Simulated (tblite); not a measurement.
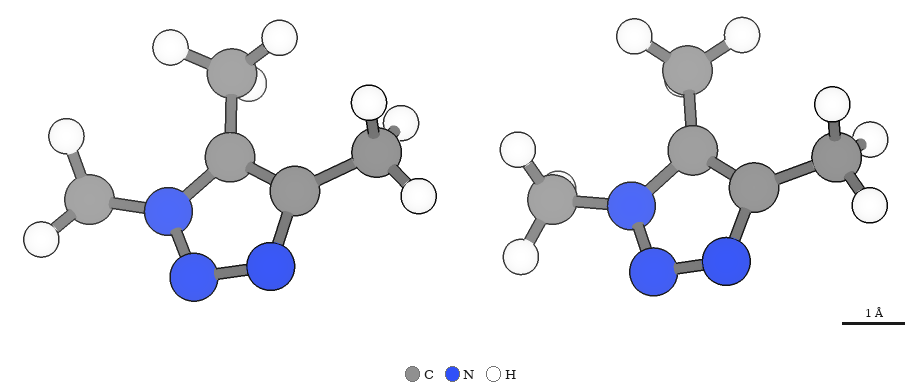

Two geometries of C₅H₉N₃, drawn at one scale. One is the start of a relaxation, the other its converged end. Style: ball-and-stick. Shown at a tilt.

Theory: GFN2-xTB geometry optimisation, gas phase in tblite. 

Which one is relaxed?

The right one is the relaxed one. The atom that moves furthest after the best rigid fit is an H atom (0.50 Å). By element the largest moves are H 0.50 Å, C 0.13 Å, N 0.11 Å. Near-neighbour distances that change, for instance: N–N 1.352 → 1.280 Å, C–H 1.127 → 1.090 Å, C–N 1.456 → 1.431 Å, C–C 1.509 → 1.486 Å. Bond angles that change, for instance: C–C–C 123.4° → 132.7°, H–C–H 102.9° → 109.5°, C–C–H 104.6° → 110.6°. Groups turn about C–N by about 20°. Over 81 geometry steps the energy falls by 0.568 eV.
